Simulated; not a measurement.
**Geometry relaxation, with input and output: SiH₅O₄F (part 1 of 2)**

SiH₅O₄F, computed with RKS PBE/def2-SVP.

The input holds or restrains some coordinates. It belongs to a series of runs on one base structure; here: pulled along the bonds that form and break, towards end B.

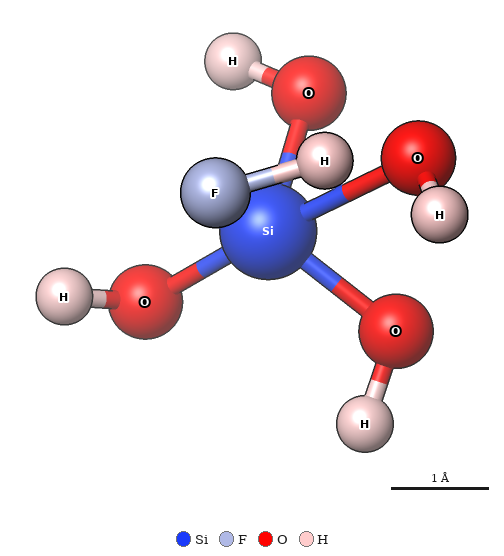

Fig. 1: The input geometry (ball-and-stick view, seen at a tilt).

**Input**
```yaml
crystal:
  periodic: [false, false, false]
  atoms:
    - { symbol: Si, position_ang: [0.0, 0.0, 0.0] }
    - { symbol: F, position_ang: [0.0, 0.0, 1.94] }
    - { symbol: O, position_ang: [1.5842, 0.0, -0.5594] }
    - { symbol: H, position_ang: [1.9006, -0.9521, -0.6761] }
    - { symbol: O, position_ang: [-0.7913, 1.3709, -0.5594] }
    - { symbol: H, position_ang: [-1.7491, 1.1401, -0.7818] }
    - { symbol: O, position_ang: [-0.7913, -1.3709, -0.5594] }
    - { symbol: H, position_ang: [-1.2459, -1.8365, 0.2129] }
    - { symbol: O, position_ang: [1.0384, 1.566, 0.6243] }
    - { symbol: H, position_ang: [1.8153, 1.2522, 1.1883] }
    - { symbol: H, position_ang: [0.6351, 0.9578, 1.6846] }
basis:
  gaussian: { orbitals: def2-SVP }
hamiltonian:
  xc: pbe
relax:
  f_tol: 0.15
  max_steps: 25
  restrain:
    - { distance: [0, 8], at: 1.68, k: 30.0 }
    - { distance: [10, 1], at: 0.92, k: 30.0 }
    - { distance: [0, 1], at: 2.79, k: 30.0 }
    - { distance: [10, 8], at: 2.21, k: 30.0 }
```

Run on 4 threads of Arm Neoverse V1, 24 GiB of memory available, shared host.

Command:
```bash
dft run input.yaml --threads 4 --pin off --max-ram 5120MiB --backend cpu --events-out ev --progress --plain --runs-dir out
```

**The program's output**
```
The last accepted step is kept in [file] (removed where the run ends without a failure and the disk answers)
Engine: dft, aarch64-unknown-linux-gnu
Functional definition: PBE
  parameter kappa = 0.804
  parameter beta = 0.06672455060314922
  exchange = pbe_x(kappa = kappa, mu = beta*pi^2/3)
  correlation = pbe_c(beta = beta)
1206 factors; their error is unknown
mean field evaluation 1: about -18820.6904 eV, gradient 1.0e2 eV
mean field evaluation 2: about -18680.9369 eV, gradient 2.6e2 eV
mean field evaluation 4: about -18839.0660 eV, gradient 1.6e1 eV
mean field evaluation 8: about -18839.5544 eV, gradient 2.7e-1 eV
mean field evaluation 16: about -18839.4875 eV, gradient 6.3e-4 eV
mean field -18839.48753613 eV, -692.3383970893 hartree, gradient 3.5e-5 eV, S^2 0.000000; 0 other end points of the search recorded, 0 dependent functions left out
the calculation of the forces begins
reference -18839.48756900 eV, -692.3383982976 hartree; 30, 30 occupied and 83, 83 virtual orbitals, 1206 factors
relax step   1: F+E_penalty+E_count = -18839.48753613 eV  Δ(F+E_penalty+E_count) = +0.000e0 eV  max|allowed force component| = 6.434e0 eV/Å  E_restraint = 25.95462743 eV  max|allowed force component, restraints' pulls added| = 2.319e1 eV/Å  Δτ_max = 0.0000 Å  (31 SCF iters, accepted)
  distance Si 0 - O 8 = 1.9800 Å
  distance H 10 - F 1 = 1.1773 Å
  distance Si 0 - F 1 = 1.9400 Å
  distance H 10 - O 8 = 1.2872 Å
these checks for a lower state are left out or cut short: starts, cluster_reference, orbital_swaps, neighbouring_geometries, increment
1206 factors; their error is unknown
mean field -18839.43675113 eV, -692.3365307752 hartree, gradient 1.2e-5 eV, S^2 0.000000; 0 other end points of the search recorded, 0 dependent functions left out
[... from here on the field's lines of each further geometry are left out, up to the last ...]
relax step   2: F+E_penalty+E_count = -18839.43675113 eV  Δ(F+E_penalty+E_count) = +5.078e-2 eV  max|allowed force component| = 5.721e0 eV/Å  E_restraint = 12.45106412 eV  max|allowed force component, restraints' pulls added| = 1.625e1 eV/Å  Δτ_max = 0.1946 Å  (36 SCF iters, accepted)
relax step   3: F+E_penalty+E_count = -18839.43214259 eV  Δ(F+E_penalty+E_count) = +4.609e-3 eV  max|allowed force component| = 5.300e0 eV/Å  E_restraint = 3.78941795 eV  max|allowed force component, restraints' pulls added| = 9.116e0 eV/Å  Δτ_max = 0.1948 Å  (35 SCF iters, accepted)
relax step   4: F+E_penalty+E_count = -18840.21839790 eV  Δ(F+E_penalty+E_count) = -7.863e-1 eV  max|allowed force component| = 2.963e0 eV/Å  E_restraint = 0.44180639 eV  max|allowed force component, restraints' pulls added| = 2.807e0 eV/Å  Δτ_max = 0.1948 Å  (36 SCF iters, accepted)
relax step   5: F+E_penalty+E_count = -18841.20440932 eV  Δ(F+E_penalty+E_count) = -9.860e-1 eV  max|allowed force component| = 2.865e0 eV/Å  E_restraint = 0.02588853 eV  max|allowed force component, restraints' pulls added| = 1.892e0 eV/Å  Δτ_max = 0.1944 Å  (35 SCF iters, accepted)
relax step   6: F+E_penalty+E_count = -18841.71680919 eV  Δ(F+E_penalty+E_count) = -5.124e-1 eV  max|allowed force component| = 1.225e0 eV/Å  E_restraint = 0.04515880 eV  max|allowed force component, restraints' pulls added| = 2.689e0 eV/Å  Δτ_max = 0.1938 Å  (33 SCF iters, accepted)
relax step   7: F+E_penalty+E_count = -18842.05774730 eV  Δ(F+E_penalty+E_count) = -3.409e-1 eV  max|allowed force component| = 1.006e0 eV/Å  E_restraint = 0.02807282 eV  max|allowed force component, restraints' pulls added| = 1.844e0 eV/Å  Δτ_max = 0.2000 Å  (29 SCF iters, accepted)
relax step   8: F+E_penalty+E_count = -18842.33671485 eV  Δ(F+E_penalty+E_count) = -2.790e-1 eV  max|allowed force component| = 6.409e-1 eV/Å  E_restraint = 0.01092652 eV  max|allowed force component, restraints' pulls added| = 4.504e-1 eV/Å  Δτ_max = 0.1960 Å  (28 SCF iters, accepted)
relax step   9: F+E_penalty+E_count = -18842.50314207 eV  Δ(F+E_penalty+E_count) = -1.664e-1 eV  max|allowed force component| = 7.236e-1 eV/Å  E_restraint = 0.01342364 eV  max|allowed force component, restraints' pulls added| = 3.056e-1 eV/Å  Δτ_max = 0.2000 Å  (28 SCF iters, accepted)
relax step  10: F+E_penalty+E_count = -18842.61996777 eV  Δ(F+E_penalty+E_count) = -1.168e-1 eV  max|allowed force component| = 8.996e-1 eV/Å  E_restraint = 0.02967519 eV  max|allowed force component, restraints' pulls added| = 5.847e-1 eV/Å  Δτ_max = 0.1951 Å  (28 SCF iters, accepted)
relax step  11: F+E_penalty+E_count = -18842.68750160 eV  Δ(F+E_penalty+E_count) = -6.753e-2 eV  max|allowed force component| = 8.740e-1 eV/Å  E_restraint = 0.02581355 eV  max|allowed force component, restraints' pulls added| = 4.919e-1 eV/Å  Δτ_max = 0.2000 Å  (28 SCF iters, accepted)
relax step  12: F+E_penalty+E_count = -18842.75584633 eV  Δ(F+E_penalty+E_count) = -6.834e-2 eV  max|allowed force component| = 5.501e-1 eV/Å  E_restraint = 0.02368683 eV  max|allowed force component, restraints' pulls added| = 5.383e-1 eV/Å  Δτ_max = 0.1999 Å  (28 SCF iters, accepted)
relax step  13: F+E_penalty+E_count = -18842.80539509 eV  Δ(F+E_penalty+E_count) = -4.955e-2 eV  max|allowed force component| = 4.566e-1 eV/Å  E_restraint = 0.01498885 eV  max|allowed force component, restraints' pulls added| = 3.221e-1 eV/Å  Δτ_max = 0.2000 Å  (27 SCF iters, accepted)
relax step  14: F+E_penalty+E_count = -18842.79234205 eV  Δ(F+E_penalty+E_count) = +1.305e-2 eV  max|allowed force component| = 6.203e-1 eV/Å  E_restraint = 0.00835122 eV  max|allowed force component, restraints' pulls added| = 1.726e-1 eV/Å  Δτ_max = 0.1998 Å  (32 SCF iters, rejected (line search))
relax step  15: F+E_penalty+E_count = -18842.79968574 eV  Δ(F+E_penalty+E_count) = +5.709e-3 eV  max|allowed force component| = 8.237e-1 eV/Å  E_restraint = 0.00914868 eV  max|allowed force component, restraints' pulls added| = 6.060e-1 eV/Å  Δτ_max = 0.0963 Å  (30 SCF iters, accepted)
the calculation of the forces begins
reference -18842.81186606 eV, -692.4605639612 hartree; 30, 30 occupied and 83, 83 virtual orbitals, 1206 factors
relax step  16: F+E_penalty+E_count = -18842.81183458 eV  Δ(F+E_penalty+E_count) = -1.215e-2 eV  max|allowed force component| = 5.973e-1 eV/Å  E_restraint = 0.00872330 eV  max|allowed force component, restraints' pulls added| = 3.901e-2 eV/Å  Δτ_max = 0.0256 Å  (28 SCF iters, accepted)
```

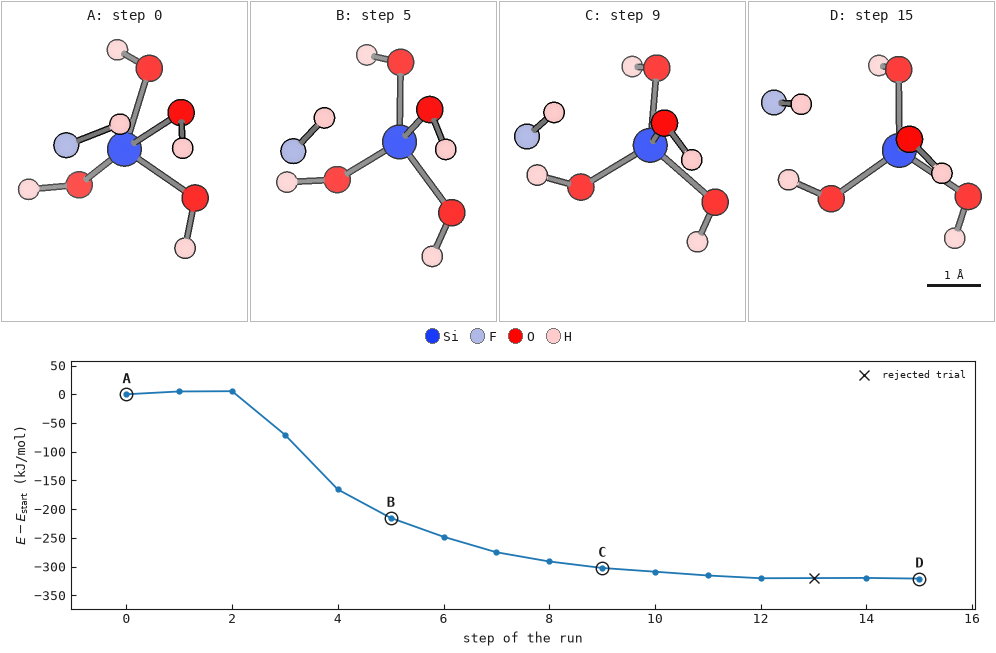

Fig. 2: Frames of the restrained relaxation (ball-and-stick view, seen at a tilt) above the curves, on which the letters mark them (the first geometry is step 0 here and step 1 in the log).

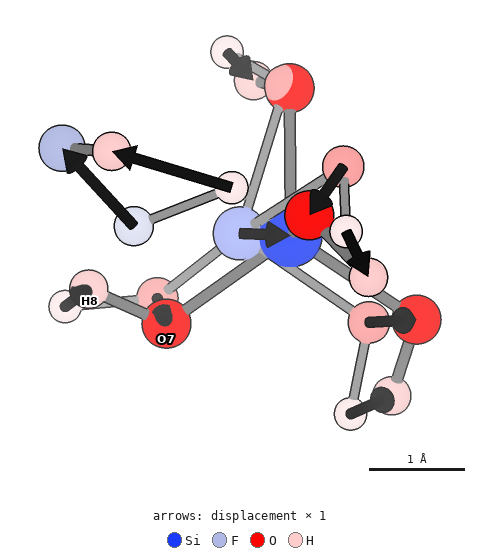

Fig. 3: Start (faint) and end (solid) with the displacements as black arrows, at true length (ball-and-stick view, seen at a tilt). The two geometries are laid on each other by the best rigid fit. The largest move after the best rigid fit is that of H11, 1.32 Å. Largest moves by element: H 1.32 Å, F 1.17 Å, O 0.96 Å, Si 0.55 Å. Among the contacts that change: Si1–O9 1.980 → 1.680 Å, F2–H11 1.177 → 0.934 Å, O3–H4 1.010 → 0.973 Å, O7–H8 1.010 → 0.978 Å. Among the angles that change: O7–Si1–O9 176.5° → 115.8°, O3–Si1–O9 67.1° → 106.1°, O5–Si1–O9 72.9° → 103.5°. Over 15 geometry steps the energy falls by 320.7 kJ/mol. The largest force component goes from 6.4 to 0.6 eV/Å. The line search rejected the trial step at point 13 (counted from 0) and went back. (Atoms are counted from 1 in the order of the input.)

```
  distance Si 0 - O 8 = 1.6804 Å
  distance H 10 - F 1 = 0.9339 Å
  distance Si 0 - F 1 = 2.8053 Å
  distance H 10 - O 8 = 2.1975 Å
1206 factors; their error is unknown
mean field -18842.81183458 eV, -692.4605628041 hartree, gradient 1.1e-5 eV, S^2 0.000000; 1 other end points of the search recorded, 0 dependent functions left out
the calculation of the forces begins
reference -18842.81186606 eV, -692.4605639612 hartree; 30, 30 occupied and 83, 83 virtual orbitals, 1206 factors
Total energy: -18842.81186606 eV, -692.4605639612 hartree
Atom 0 at     0.398535     0.276464    -0.222287 Å, force     0.211735    -0.030321    -0.383585 eV/Å
Atom 1 at    -1.054745     0.190556     2.175680 Å, force    -0.578980    -0.246019     0.291141 eV/Å
Atom 2 at     1.479499     0.059047    -1.480059 Å, force    -0.000804     0.000453    -0.008036 eV/Å
Atom 3 at     1.567487    -0.876996    -1.730341 Å, force    -0.002751    -0.003711     0.003082 eV/Å
Atom 4 at    -0.862524     1.282335    -0.616457 Å, force     0.011470     0.017734     0.006481 eV/Å
Atom 5 at    -1.593834     0.836768    -1.076205 Å, force     0.004011    -0.013512    -0.002348 eV/Å
Atom 6 at    -0.058239    -1.276169     0.188827 Å, force     0.009923     0.025730     0.007729 eV/Å
Atom 7 at    -0.573393    -1.258328     1.020536 Å, force     0.014806     0.014661    -0.033603 eV/Å
Atom 8 at     1.228076     1.132112     0.962325 Å, force    -0.253275    -0.070819     0.262935 eV/Å
Atom 9 at     2.190412     1.059885     0.835944 Å, force    -0.013393     0.001366    -0.001142 eV/Å
Atom 10 at    -0.325273     0.701829     2.456037 Å, force     0.597259     0.304438    -0.142654 eV/Å
Dipole moment:     0.104192    -0.265172     0.186456 e Å
```

**Trajectory as extended XYZ (Å, eV, eV/Å), 16 frames, from step=1 to step=16**
```
11
Properties=species:S:1:pos:R:3:forces:R:3 step=1 energy=-18839.48754
Si    0.0000    0.0000    0.0000    2.1175   3.4907  -0.3393
F     0.0000    0.0000    1.9400   -1.0120  -1.8495  -0.6358
O     1.5842    0.0000   -0.5594    1.0997  -5.4319  -1.6129
H     1.9006   -0.9521   -0.6761   -0.2449   0.9011  -0.5770
O    -0.7913    1.3709   -0.5594   -3.2947  -1.4294  -0.6248
H    -1.7491    1.1401   -0.7818    1.2729   0.3946  -0.0140
O    -0.7913   -1.3709   -0.5594   -0.5767  -0.5520   2.2576
H    -1.2459   -1.8365    0.2129    0.5056   0.4132  -1.2324
O     1.0384    1.5660    0.6243    0.1567   1.3040   6.4336
H     1.8153    1.2522    1.1883    0.5581   0.7117  -1.9739
H     0.6351    0.9578    1.6846   -0.5822   2.0475  -1.6812
11
Properties=species:S:1:pos:R:3:forces:R:3 step=2 energy=-18839.43675
Si    0.0483    0.0685   -0.1042    1.8239   2.8106   0.3142
F    -0.0024   -0.0082    2.1046    0.1858   0.0907  -0.8338
O     1.6240   -0.0409   -0.6025    0.9789  -3.9418  -1.6142
H     1.9041   -0.9720   -0.6889    0.1881  -0.4332  -0.7328
O    -0.8236    1.3883   -0.5863   -2.5098  -0.8160  -0.7685
H    -1.7533    1.1381   -0.7868    0.2256   0.1725  -0.3027
O    -0.7830   -1.3566   -0.5454    0.0554   0.3060   1.7566
H    -1.2375   -1.8249    0.2092    0.4223   0.4312  -0.7796
O     1.0570    1.5894    0.5325   -0.1398   0.4271   5.7205
H     1.8147    1.2697    1.1437   -0.4203   0.6964  -1.9727
H     0.5477    0.8762    1.8381   -0.8102   0.2566  -0.7871
```

Time and hardware: the PBE/def2-SVP relaxation behind this (11 atoms in its input) took 20 s on 4 threads of Arm Neoverse V1. The machine was shared with other jobs. The program was a development build.
